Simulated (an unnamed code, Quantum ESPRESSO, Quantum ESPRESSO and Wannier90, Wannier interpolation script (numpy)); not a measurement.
# free-standing square Pd monolayer, spacing 2.74 A: anomalous Hall and Nernst conductivities from Wannier functions

Aim: the intrinsic anomalous Hall and Nernst conductivities of free-standing square Pd monolayer, spacing 2.74 A, and how far they are converged.

Method: PBE, plane waves, spinors with spin–orbit coupling; Wannier interpolation, in Quantum ESPRESSO and Wannier90.

## Step 1: The starting structure

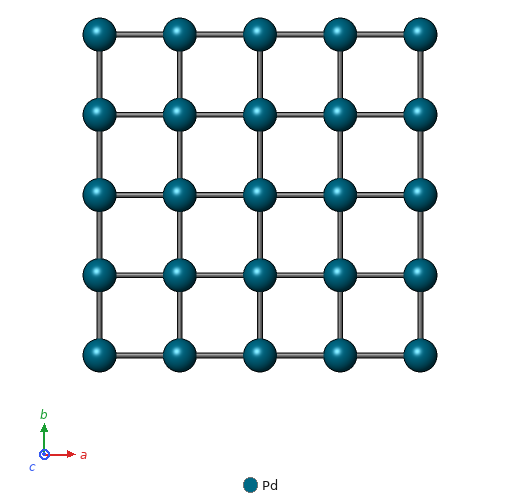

Start, viewed from above; palladium blue. 4×4×1 cells are drawn. Some periodic images of atoms are drawn too.

The cell holds 1 atom: 1 Pd. Cell: a = 2.740 Å, b = 2.740 Å, c = 14.000 Å, α = 90.0°, β = 90.0°, γ = 90.0°. model lattice. Vacuum lies along c.

 

## Step 2: The state with spin–orbit coupling

Without spin–orbit coupling the anomalous Hall conductivity of a collinear magnet vanishes, so the run uses two-component states. It also sets the energy scale for the windows of the Wannier step. With the coupling on, the direction of the moments lowers the symmetry and decides which components may be finite.

Starting order: parallel moments, majority spin along (0.00, 0.00, 1.00).

scf.in reads:

```
&control
  calculation = 'scf', prefix = 'w', outdir = './tmp', pseudo_dir = './pseudo'
/
&system
  ibrav = 0, nat = 1, ntyp = 1
  ecutwfc = 84
  occupations = 'smearing', smearing = 'fd', degauss = 0.003675
  nbnd = 29
  noncolin = .true., lspinorb = .true.
  starting_magnetization(1) = 0.050, angle1(1) = 0.0000, angle2(1) = 0.0000
/
&electrons
  conv_thr = 1e-09, mixing_beta = 0.4, mixing_mode = 'plain', electron_maxstep = 100
/
CELL_PARAMETERS angstrom
 2.74000000 0.00000000 0.00000000
 0.00000000 2.74000000 0.00000000
 0.00000000 0.00000000 14.00000000
ATOMIC_SPECIES
 Pd 1.0 Pd.upf
ATOMIC_POSITIONS crystal
 Pd 0.00000000 0.00000000 0.50000000
K_POINTS automatic
 10 10 1 0 0 0
```

Command:

```bash
OMP_NUM_THREADS=1 mpirun -n 2 pw.x -nk 2 -in scf.in > scf.out
```

Output:

```text
[excerpt: banner, timings and solver notes left out]
Program PWSCF v.7.5 starts
     bravais-lattice index     =            0
     lattice parameter (alat)  =       5.1778  a.u.
     unit-cell volume          =     709.2931 (a.u.)^3
     number of atoms/cell      =            1
     number of atomic types    =            1
     number of electrons       =        18.00
     number of Kohn-Sham states=           29
     kinetic-energy cutoff     =      84.0000  Ry
     charge density cutoff     =     336.0000  Ry
     scf convergence threshold =      1.0E-09
     mixing beta               =       0.4000
     number of iterations used =            8  plain     mixing
     Exchange-correlation= PBE
                           (   1   4   3   4   0   0   0)
     Noncollinear calculation with spin-orbit
     celldm(1)=   5.177850  celldm(2)=   0.000000  celldm(3)=   0.000000
     celldm(4)=   0.000000  celldm(5)=   0.000000  celldm(6)=   0.000000
     crystal axes: (cart. coord. in units of alat)
               a(1) = (   1.000000   0.000000   0.000000 )
               a(2) = (   0.000000   1.000000   0.000000 )
               a(3) = (   0.000000   0.000000   5.109489 )
     reciprocal axes: (cart. coord. in units 2 pi/alat)
               b(1) = (  1.000000  0.000000  0.000000 )
[... cut ...]
     estimated scf accuracy    <          3.3E-09 Ry
     total magnetization       =     0.00    -0.00     0.28 Bohr mag/cell
     absolute magnetization    =     0.29 Bohr mag/cell
     iteration #100     ecut=    84.00 Ry     beta= 0.40
     total energy              =    -270.84309668 Ry
     estimated scf accuracy    <          6.3E-09 Ry
     total magnetization       =    -0.00     0.00     0.28 Bohr mag/cell
     absolute magnetization    =     0.29 Bohr mag/cell
     End of self-consistent calculation
     convergence NOT achieved after 100 iterations: stopping
     XML data file, charge density
     Called by init_run:
     Called by electrons:
     Called by c_bands:
     Called by *egterg:
     Called by h_psi:
                                        0.00s GPU  (    5797 calls)
     General routines
     Parallel routines
=------------------------------------------------------------------------------=
   JOB DONE.
=------------------------------------------------------------------------------=
=------------------------------------------------------------------------------=
   JOB DONE.
=------------------------------------------------------------------------------=
```

Wall time 14 min (2 MPI ranks of Arm Neoverse V2, shared host).

The run stopped without converging, so none of its numbers is a property of the system.

## Step 3: Summary of results

- Hall conductivities: none obtained

In words: The self-consistent run didn't converge, so no Wannier model was built.

[Logs and program files are shortened in this print: banners, set-up blocks, solver, clock and traceback lines can be left out without a mark of their own.]

[Logs are printed without paths, hosts, clocks, repeated set-up lines and the standing remarks that a program may print on its own settings, such as how far it seeks lower states.]

[Hosts, paths, dates, database ids (printed as entryN), source tags and the programs' standing remarks are cut or masked in the printed files.]

[Where a cell is said to come from a database of computed structures, the database is the Materials Project.]

[Lattice constants of own cells that a recipe calls measured were typed without a cited source.]
